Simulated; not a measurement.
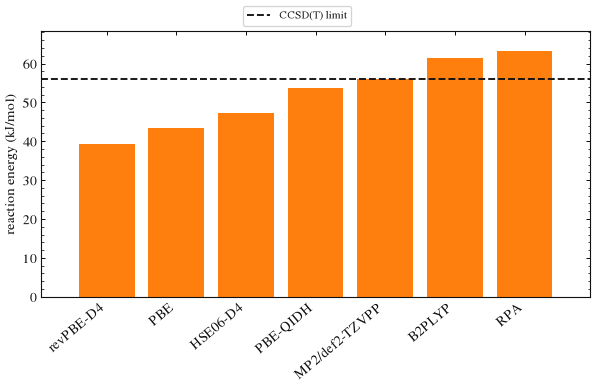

Electronic reaction energy of AlSiNH₆SO ([NH2][Al]([SH])[O][SiH3]) + CH₆GeS (S[CH2][GeH3]) → CH₈GeSSi ([SiH3]S[CH2][GeH3]) + AlNH₄SO ([NH2][Al]([OH])[SH]) (SMILES in brackets) at several levels (functionals in def2-TZVPP unless a basis is named), isolated molecules at PBE0-D4 triple-zeta geometries, minima by their frequencies, no zero-point or thermal terms. The line is frozen-core CCSD(T) at the basis limit (MP2 extrapolated from triple and quadruple zeta, plus CCSD(T) less MP2 in a smaller set). PBE-QIDH, B2PLYP and RPA hold a correlation term that converges slowly with the basis, so part of the distance to the limit is basis error. No dispersion term is added to PBE, PBE-QIDH and B2PLYP. The distance of MP2/def2-TZVPP to the limit includes basis error.

Q: What do zero-point energy and temperature add?

A: Zero-point change 2.5 kJ/mol; at 298.15 K and 1 bar the CCSD(T) limit plus thermal terms gives an enthalpy of reaction of 58.5 and a free energy of 61.9 kJ/mol (harmonic PBE0-D4 modes, ideal gas).

Q: Give the values.

A:
| level | kJ/mol | less CCSD(T) limit |
| --- | --- | --- |
| revPBE-D4 | 39.4 | −16.6 |
| PBE | 43.3 | −12.6 |
| HSE06-D4 | 47.4 | −8.6 |
| PBE-QIDH | 53.8 | −2.1 |
| MP2/def2-TZVPP | 56.0 | 0.1 |
| B2PLYP | 61.3 | 5.4 |
| RPA | 63.2 | 7.3 |
| CCSD(T) limit | 55.9 | 0.0 |

Caveats: no scalar relativity up to krypton; outer-core shells are correlated without core-valence functions, which makes the correlated values less sure; one conformer of each flexible molecule.
